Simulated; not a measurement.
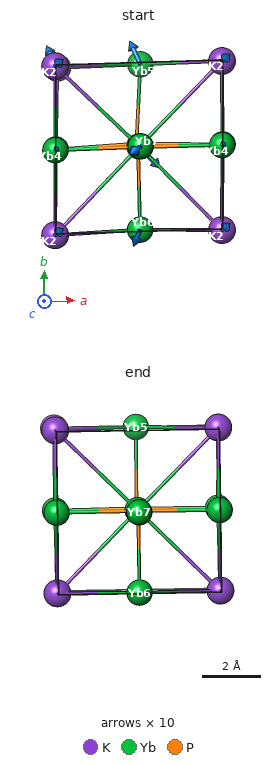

The structure of a crystal of KYb₃P (a generated structure, set up in P1) (coarse preliminary run) before (top) and after (bottom) a relaxation, at one scale. The blue arrows give the displacements (the part carried along by the change of the cell is left out), magnified 10 times.

Style: ball-and-stick. Shown: the cell of the calculation, along the c axis.

All numbers below come from an electronic-structure code, DFT PBE, scalar-relativistic, plane waves, PAW.

Input
```yaml
crystal:
  lattice:
    - [5.8110120561, 0.0885327191, -0.0522976083]
    - [0.0885327191, 5.8846585114, 0.0734760899]
    - [-0.1045952165, 0.1469521799, 11.24143388]
  atoms:
    - { symbol: K, position: [0.0088584612, -0.0168186874, 0.0045719128] }
    - { symbol: K, position: [-0.0038564622, -0.0064657243, 0.5033603153] }
    - { symbol: Yb, position: [0.0002088716, 0.5003735744, 0.248408754] }
    - { symbol: Yb, position: [-0.0025907496, 0.4963371905, 0.7490288213] }
    - { symbol: Yb, position: [0.5066001812, -0.010931906, 0.2531001569] }
    - { symbol: Yb, position: [0.505261898, 0.010791088, 0.7516164272] }
    - { symbol: Yb, position: [0.5083513502, 0.5039595211, -0.0048550922] }
    - { symbol: Yb, position: [0.5012956143, 0.5028991227, 0.4972053002] }
    - { symbol: P, position: [0.4830851492, 0.5200928817, 0.2471113638] }
    - { symbol: P, position: [0.4927856861, 0.4997629392, 0.7504520408] }
basis:
  ecutwfc: 420
kpoints:
  mp_grid: { grid: [4, 4, 2] }
hamiltonian:
  xc: pbe
scf:
  occupations: { method: gaussian, width: 0.2 }
  lower_state_search: "off"
output:
  forces: true
  stress: true
  eigenvalues: true
relax:
  adjacent_minimum: "off"
  f_tol: 0.025
  max_steps: 60
  cell: { stress_tol: 0.25 }
```

Run as
```bash
dft run input.yaml --threads 1 --pin off --max-ram 2048MiB --backend cpu --events-out ev --progress --plain --runs-dir out
```

> Summarise the run.

The run was cut off at its time limit before the relaxation converged, so the last structure is only a point on the way. P9 moves most relative to the cell: 0.12 Å roughly along [1 −1 0]. By element the largest moves are P 0.12 Å, K 0.10 Å, Yb 0.10 Å. The drawn cell changes as follows: a 5.812 → 5.675 Å (−2.4 %), b 5.886 → 5.678 Å (−3.5 %), c 11.243 → 11.365 Å (+1.1 %), α 88.5° → 89.9°, β 91.0° → 90.1°, γ 88.3° → 89.8°; the volume changes by −4.7 %. Among the contacts that change: Yb5–P9 3.123 → 2.843 Å, K1–Yb7 4.285 → 4.023 Å, K2–Yb8 4.259 → 4.023 Å, Yb6–P10 3.011 → 2.838 Å. Among the angles between lasting bonds that change: Yb3–P9–Yb5 96.9° → 91.0°, K1–Yb7–P9 83.3° → 88.9°, K2–Yb5–P9 95.6° → 90.1°. The space group stays P1 (No. 1). After 2 geometry steps the energy has fallen by 20.4 meV per atom. Largest force component: 0.47 eV/Å at the start, 0.014 eV/Å at the end. Pressure: −0.87 GPa at the start and 0.01 GPa at the end. Cost: 6.3 min on 1 thread of Arm Neoverse V1, on a shared host, peak memory 0.9 GiB.

Limits of the set-up: 4f states are treated without a Hubbard U.
